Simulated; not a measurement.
**Cobalt, dhcp under PBE: from relaxation to bulk modulus**

Aim: take cobalt in the dhcp structure, relax it, solve it on a dense k-mesh, then scale the cell to 7 volumes from 88 to 112 % of the relaxed one and try a fit of the equation of state. Spin polarisation is left out, though the real metal is magnetic, so this state lies above the ground state. The k-meshes are 14×14×4 for the relaxation; 19×19×6 for the dense run; 17×17×5 for the volumes.

Computed with an electronic-structure code (DFT PBE, plane waves (420 eV) with PAW, scalar-relativistic, unless a step says otherwise).

## 1. The starting structure

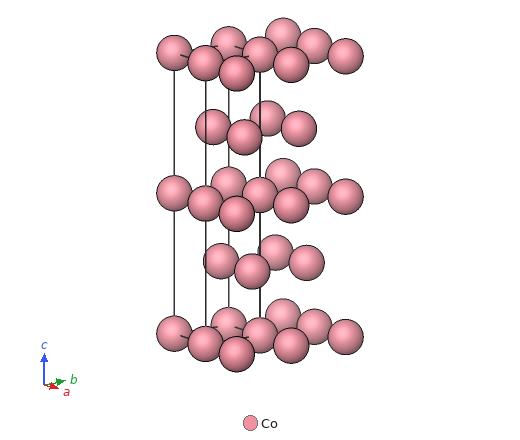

Start, viewed slightly off an axis; cobalt pink. 2×2×1 cells are drawn. Any atoms on the faces are drawn again on the opposite ones.

As a file:

```
Co
1.0
     2.50188    0.00000    0.00000
    -1.25094    2.16670    0.00000
     0.00000    0.00000    8.17115
Co
4
Direct
  0.00000 0.00000 0.00000
  0.00000 0.00000 0.50000
  0.33333 0.66667 0.25000
  0.66667 0.33333 0.75000
```

## 2. Relaxation of the cell

File input.yaml:

```yaml
crystal:
  lattice:
    - [2.5018845205, 0.0, 0.0]
    - [-1.2509422603, 2.1666955521, 0.0]
    - [0.0, 0.0, 8.1711548441]
  atoms:
    - { symbol: Co, position: [0.0, 0.0, 0.0] }
    - { symbol: Co, position: [0.0, 0.0, 0.5] }
    - { symbol: Co, position: [0.3333333333, 0.6666666667, 0.25] }
    - { symbol: Co, position: [0.6666666667, 0.3333333333, 0.75] }
hamiltonian:
  xc: pbe
  pseudopotentials:
    kind: paw
    paw:
      Co: "pseudopotentials/Co.paw"
basis:
  ecutwfc: 420
  fft_grid_basis: typed
kpoints:
  mp_grid: { grid: [14, 14, 4], shift: [0, 0, 0] }
magnetization:
  spin_polarized: false
scf:
  occupations: { method: fermi_dirac, width: 0.1 }
relax:
  max_steps: 60
  f_tol: 0.01
  cell: {}
```

On the command line:

```sh
$ dft run input.yaml --threads 1 --pin off --max-ram 3584MiB --backend cpu --events-out ev --progress --plain --runs-dir out
```

Log, shortened:

```text
[...]
Pseudopotentials: kind: paw
Pseudopotential: Co, paw, valence charge 17, recommended cutoff 420 eV (normal), <dir>
Functional definition: PBE
[...]
Crystal: 4 atoms, lattice volume = 44.294 Å³
Basis set: ecut = 420 eV, 861 PW (Γ), exchange–correlation on 36×36×120 points (8 copies of the dense FFT grid, shifted against one another)
Bands: 41, of which v1, the nominal top of the filled ones, is band 34 counted from 1 (33 counted from 0)
Symmetry: 24 space group operations
Space group: P63/mmc (ITA 194), of the structure as read, at distance tolerance 3.5e-5 Å
k-points: 72 of 784
[...]
SCF iter   1: F=—  HF=-20503.790476 eV  |F-HF|=—  |Δ(HF+E_count)|=         —  Δρ=8.25e-3  dr2=2.54e-2  ethr=1.77e-3  ⟨swp⟩=5.0  Hψ=8783  notcnv=0  defer=3
[...]
relax step   1: F+E_penalty+E_count = -20503.79250774 eV  Δ(F+E_penalty+E_count) = +0.000e0 eV  max|allowed force component| = 3.354e-17 eV/Å  Δτ_max = 0.0000 Å  P = -14.439 GPa  Ω = 44.294 Å³  (8 SCF iters, dr2 threshold 1.00e-7 eV, accepted)
[...]
relax step   5: F+E_penalty+E_count = -20503.93467146 eV  Δ(F+E_penalty+E_count) = -1.017e-5 eV  max|allowed force component| = 3.238e-17 eV/Å  Δτ_max = 0.0000 Å  P = -0.000 GPa  Ω = 41.402 Å³  energy of the carried Pulay correction = +2.898e-3 eV  (6 SCF iters, dr2 threshold 7.40e-9 eV, accepted)
[...]
relax step   6: F+E_penalty+E_count = -20503.93237689 eV  Δ(F+E_penalty+E_count) = +2.295e-3 eV  max|allowed force component| = 2.313e-17 eV/Å  Δτ_max = 0.0000 Å  P = -0.033 GPa  Ω = 41.402 Å³  stress off target by 3.38e-2 GPa  SCF on the basis re-selected at this cell (its energy is not [...]
SCF converged after 7 iterations
Free energy (F): -20503.932377 eV
[...]
E sigma→0 (E₀):  -20503.771329 eV
Entropy (-TS):   -0.322097 eV (-80.524 meV/atom)
Fermi energy:    19.693807 eV
[...]
--- Forces (eV/Å), atoms counted from 1 ---
  atom   1  Co     0.00000000    -0.00000000     0.00000000
  atom   2  Co    -0.00000000    -0.00000000     0.00000000
  atom   3  Co     0.00000000    -0.00000000     0.00000000
  atom   4  Co    -0.00000000     0.00000000     0.00000000
[...]
--- Stress (GPa, compression-positive) ---
       -0.033800       0.000000       0.000000
        0.000000      -0.033800       0.000000
        0.000000       0.000000      -0.032808
  P = ⅓ Tr σ = -0.0335 GPa (-0.335 kbar)
--- Relaxed structure (5 steps of the walk, 5 accepted, 1 SCFs on fresh bases) ---
  F+E_penalty+E_count = -20503.93237689 eV   max|allowed force component| = 2.313e-17 eV/Å   (the final SCF, on the basis selected at the relaxed cell)
  cell:  # Å, volume = 41.4019 Å³
    - [2.4488855839808, 2.8255980440434408e-11, 0.0]
    - [-1.2244427920148704, 2.120797126674735, 0.0]
    - [0.0, 0.0, 7.971726513673412]
  atoms:
    - { symbol: Co, position: [1.6391847980398646e-34, -1.3194296074172115e-35, -1.1838878279337655e-35] }
    - { symbol: Co, position: [1.6922043728707308e-34, -2.5694155510863145e-35, 0.5] }
    - { symbol: Co, position: [0.3333333333333332, 0.6666666666666667, 0.25] }
    - { symbol: Co, position: [0.6666666666666667, 0.33333333333333337, 0.7499999999999999] }
```

Run time: 49 s. Hardware: 1 thread of Intel Xeon Platinum 8259CL at 2.50GHz (Skylake/Cascade Lake), shared host; peak memory 0.57 GiB.

The walk, from the log:

```csv
step,energy change (meV/atom),largest force (eV/Å),pressure (GPa),volume (Å³/atom)
1,0.00,0.0000,-14.44,11.074
2,-29.01,0.0000,-6.58,10.645
3,-35.46,0.0000,0.97,10.311
4,-35.54,0.0000,-0.05,10.353
5,-35.54,0.0000,0.00,10.350
6,-34.97,0.0000,-0.03,10.350
```

Steps that repeat a cell are solved on a basis chosen anew, so their changes of energy are no gain of the relaxation.

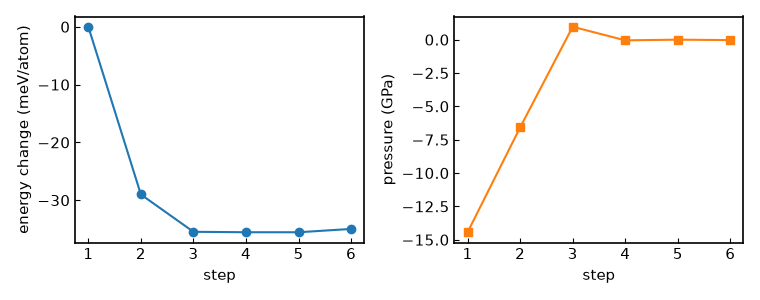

Energy and pressure over the accepted steps.

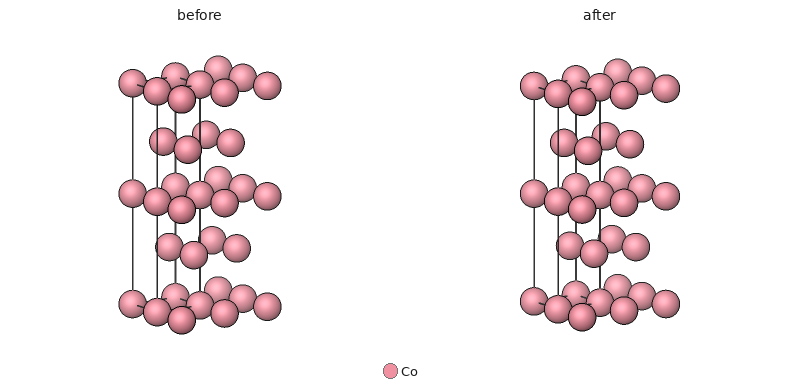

Start and end of the relaxation side by side. The cells drawn are those of the first picture.

The cell of the run, before and after:

|  | before | after | change |
| --- | --- | --- | --- |
| a (Å) | 2.502 | 2.449 | -2.1 % |
| b (Å) | 2.502 | 2.449 | -2.1 % |
| c (Å) | 8.171 | 7.972 | -2.4 % |
| volume (Å³/atom) | 11.074 | 10.350 | -6.5 % |
| shortest distance (Å) | 2.502 | 2.444 | -2.3 % |
| space group (spins left aside) | P6_3/mmc | P6_3/mmc | same |

## 3. The energy on a finer k-mesh

File input.yaml:

```yaml
crystal:
  lattice:
    - [2.448885584, 0.0, 0.0]
    - [-1.224442792, 2.1207971267, 0.0]
    - [0.0, 0.0, 7.9717265137]
  atoms:
    - { symbol: Co, position: [0.0, 1.0, 1.0] }
    - { symbol: Co, position: [0.0, 1.0, 0.5] }
    - { symbol: Co, position: [0.3333333333, 0.6666666667, 0.25] }
    - { symbol: Co, position: [0.6666666667, 0.3333333333, 0.75] }
hamiltonian:
  xc: pbe
  pseudopotentials:
    kind: paw
    paw:
      Co: "pseudopotentials/Co.paw"
basis:
  ecutwfc: 420
  fft_grid_basis: typed
kpoints:
  mp_grid: { grid: [19, 19, 6], shift: [0, 0, 0] }
magnetization:
  spin_polarized: false
scf:
  occupations: { method: fermi_dirac, width: 0.1 }
```

On the command line:

```sh
$ dft run input.yaml --threads 1 --pin off --max-ram 3584MiB --backend cpu --events-out ev --progress --plain --runs-dir out
```

Log, shortened:

```text
[...]
[... 3 set-up lines as earlier in the session ...]
[...]
Crystal: 4 atoms, lattice volume = 41.402 Å³
Basis set: ecut = 420 eV, 765 PW (Γ)
Bands: 41, of which v1, the nominal top of the filled ones, is band 34 counted from 1 (33 counted from 0)
[... 2 set-up lines as earlier in the session ...]
k-points: 160 of 2166
[...]
SCF iter   1: F=—  HF=-20503.933578 eV  |F-HF|=—  |Δ(HF+E_count)|=         —  Δρ=1.03e-2  dr2=3.72e-2  ethr=1.77e-3  ⟨swp⟩=5.2  Hψ=19541  notcnv=0  defer=11
[...]
SCF iter   8: F=-20503.934717 eV  HF=-20503.934717 eV  |F-HF|=1.30e-8  |Δ(HF+E_count)|=   8.75e-9  Δρ=9.32e-6  dr2=1.18e-8  ethr=1.47e-10  ⟨swp⟩=1.0  Hψ=13742  notcnv=0
[...]
SCF converged after 8 iterations
Free energy (F): -20503.934717 eV
[...]
E sigma→0 (E₀):  -20503.775215 eV
Entropy (-TS):   -0.319004 eV (-79.751 meV/atom)
Fermi energy:    19.695638 eV
[...]
```

It took 19 s on 1 thread of Intel Xeon Platinum 8259CL at 2.50GHz (Skylake/Cascade Lake), shared host; peak memory 0.62 GiB.

## 4. Equation of state: 88 %

input.yaml, as its differences from that of step 3:

```diff
@@ -2,5 +2,5 @@
   lattice:
-    - [2.448885584, 0.0, 0.0]
-    - [-1.224442792, 2.1207971267, 0.0]
-    - [0.0, 0.0, 7.9717265137]
+    - [2.346727803, 0.0, 0.0]
+    - [-1.1733639015, 2.0323258931, 0.0]
+    - [0.0, 0.0, 7.6391777425]
   atoms:
@@ -20,3 +20,3 @@
 kpoints:
-  mp_grid: { grid: [19, 19, 6], shift: [0, 0, 0] }
+  mp_grid: { grid: [17, 17, 5], shift: [0, 0, 0] }
 magnetization:
@@ -25 +25,4 @@
   occupations: { method: fermi_dirac, width: 0.1 }
+  lower_state_search: "off"
+output:
+  stress: true
```

On the command line:

```sh
$ dft run input.yaml --threads 1 --pin off --max-ram 3584MiB --backend cpu --events-out ev --progress --plain --runs-dir out
```

Log, shortened:

```text
[...]
[... 3 set-up lines as earlier in the session ...]
[...]
Crystal: 4 atoms, lattice volume = 36.434 Å³
Basis set: ecut = 420 eV, 697 PW (Γ)
Bands: 41, of which v1, the nominal top of the filled ones, is band 34 counted from 1 (33 counted from 0)
[... 1 set-up line as earlier in the session ...]
Space group: P63/mmc (ITA 194), of the structure as read, at distance tolerance 3.3e-5 Å
k-points: 99 of 1445
[...]
SCF iter   1: F=—  HF=-20503.342542 eV  |F-HF|=—  |Δ(HF+E_count)|=         —  Δρ=1.32e-2  dr2=4.93e-2  ethr=1.77e-3  ⟨swp⟩=5.5  Hψ=12279  notcnv=0  defer=10
[...]
SCF iter   7: F=-20503.339335 eV  HF=-20503.339335 eV  |F-HF|=2.35e-9  |Δ(HF+E_count)|=   8.00e-8  Δρ=4.93e-6  dr2=3.18e-9  ethr=1.47e-10  ⟨swp⟩=3.7  Hψ=16233  notcnv=0
[...]
SCF converged after 7 iterations
Free energy (F): -20503.339335 eV
[...]
E sigma→0 (E₀):  -20503.206967 eV
Entropy (-TS):   -0.264737 eV (-66.184 meV/atom)
Fermi energy:    23.012601 eV
[...]
--- Stress (GPa, compression-positive) ---
       43.214924       0.000000       0.000000
        0.000000      43.214924       0.000000
        0.000000       0.000000      43.638272
  P = ⅓ Tr σ = 43.3560 GPa (433.560 kbar)
```

It took 11 s on 1 thread of Intel Xeon Platinum 8259CL at 2.50GHz (Skylake/Cascade Lake), shared host; peak memory 0.56 GiB.

## 5. Equation of state: 92 %

input.yaml, as its differences from that of step 4:

```diff
@@ -2,5 +2,5 @@
   lattice:
-    - [2.346727803, 0.0, 0.0]
-    - [-1.1733639015, 2.0323258931, 0.0]
-    - [0.0, 0.0, 7.6391777425]
+    - [2.3817587557, 0.0, 0.0]
+    - [-1.1908793779, 2.0626635881, 0.0]
+    - [0.0, 0.0, 7.7532121329]
   atoms:
@@ -28 +28,5 @@
   stress: true
+  write_density: true
+  write_potential: true
+  elf: true
+  volumetric_format: npy
```

On the command line:

```sh
$ dft run input.yaml --threads 1 --pin off --max-ram 3584MiB --backend cpu --events-out ev --progress --plain --runs-dir out
```

Log, shortened:

```text
[...]
[... 3 set-up lines as earlier in the session ...]
[...]
Crystal: 4 atoms, lattice volume = 38.090 Å³
Basis set: ecut = 420 eV, 721 PW (Γ)
Bands: 41, of which v1, the nominal top of the filled ones, is band 34 counted from 1 (33 counted from 0)
[... 1 set-up line as earlier in the session ...]
Space group: P63/mmc (ITA 194), of the structure as read, at distance tolerance 3.4e-5 Å
k-points: 99 of 1445
[...]
SCF iter   1: F=—  HF=-20503.692476 eV  |F-HF|=—  |Δ(HF+E_count)|=         —  Δρ=1.24e-2  dr2=4.75e-2  ethr=1.77e-3  ⟨swp⟩=5.4  Hψ=12222  notcnv=0  defer=8
[...]
SCF iter   7: F=-20503.691262 eV  HF=-20503.691262 eV  |F-HF|=1.47e-9  |Δ(HF+E_count)|=   4.70e-8  Δρ=3.82e-6  dr2=2.38e-9  ethr=1.47e-10  ⟨swp⟩=7.5  Hψ=26532  notcnv=0
[...]
SCF converged after 7 iterations
Free energy (F): -20503.691262 eV
[...]
E sigma→0 (E₀):  -20503.549713 eV
Entropy (-TS):   -0.283096 eV (-70.774 meV/atom)
Fermi energy:    21.811595 eV
[...]
--- Stress (GPa, compression-positive) ---
       25.360372      -0.000000      -0.000000
        0.000000      25.360372       0.000000
       -0.000000       0.000000      25.612702
  P = ⅓ Tr σ = 25.4445 GPa (254.445 kbar)
--- Band table (eV; the first three rows and the last of 99) ---
[...]
```

Run time: 16 s. Hardware: 1 thread of Intel Xeon Platinum 8259CL at 2.50GHz (Skylake/Cascade Lake), shared host; peak memory 0.58 GiB.

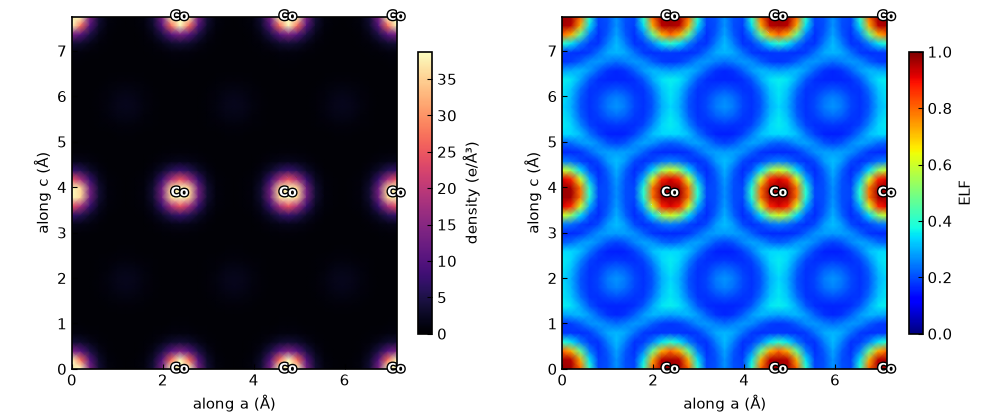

Density (left) and ELF (right) in a lattice plane of the grid's cell (edges 2.38 and 7.75 Å, at 0.000 of the third edge), which holds Co. Only atoms in the plane are labelled; the density scale stops at 38.75 e/Å³. Both are smooth fields of the valence electrons: close to the nuclei they are not physical.

(Continued in part 2 of 2.)
